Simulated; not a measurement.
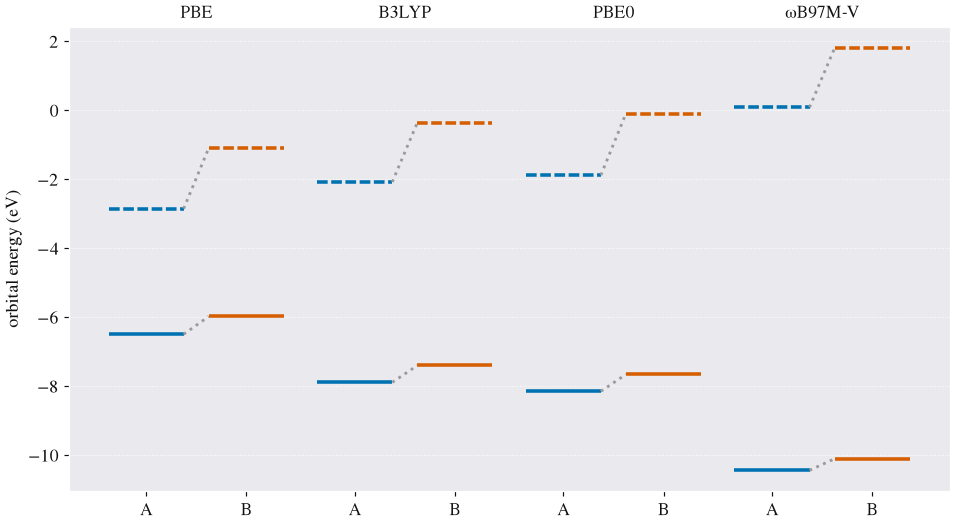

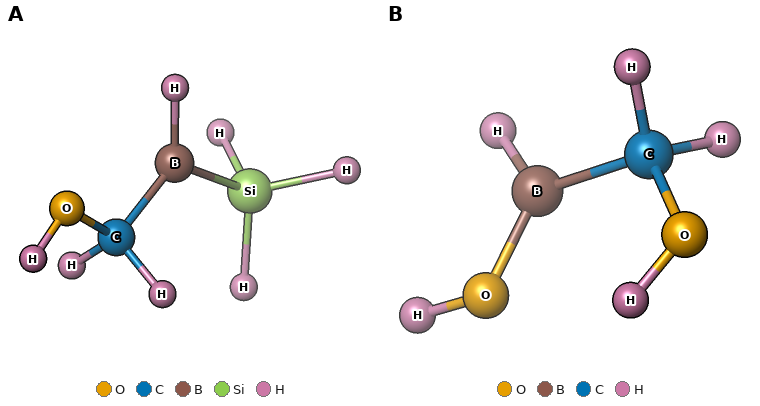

One change: A, CH₇BOSi (SMILES OCB[SiH3]), becomes B, CH₅BO₂ (SMILES OBCO). SiH₃ on B is replaced by OH. HOMO (solid) and LUMO (dashed) computed in def2-TZVPP at PBE0-D4/def2-TZVP geometries, both minima by their frequencies, gas phase. Empty levels above zero depend strongly on the basis.

What does the change do to HOMO and LUMO?

Answer. PBE: the HOMO rises by 0.52 eV, the LUMO rises by 1.75 eV, and the separation goes from 3.64 to 4.88 eV. B3LYP: the HOMO rises by 0.49 eV, the LUMO rises by 1.72 eV, and the separation goes from 5.81 to 7.04 eV. PBE0: the HOMO rises by 0.49 eV, the LUMO rises by 1.79 eV, and the separation goes from 6.27 to 7.56 eV. ωB97M-V: the HOMO rises by 0.33 eV, the LUMO rises by 1.72 eV, and the separation goes from 10.53 to 11.91 eV.

Do the functionals agree on the effect?

Answer. They agree on the direction for both levels; the HOMO shift lies between 0.33 and 0.52 eV and the LUMO shift between 1.72 and 1.79 eV, while the separations themselves differ by up to 7.0 eV between functionals.

Note: one conformer of each flexible molecule.
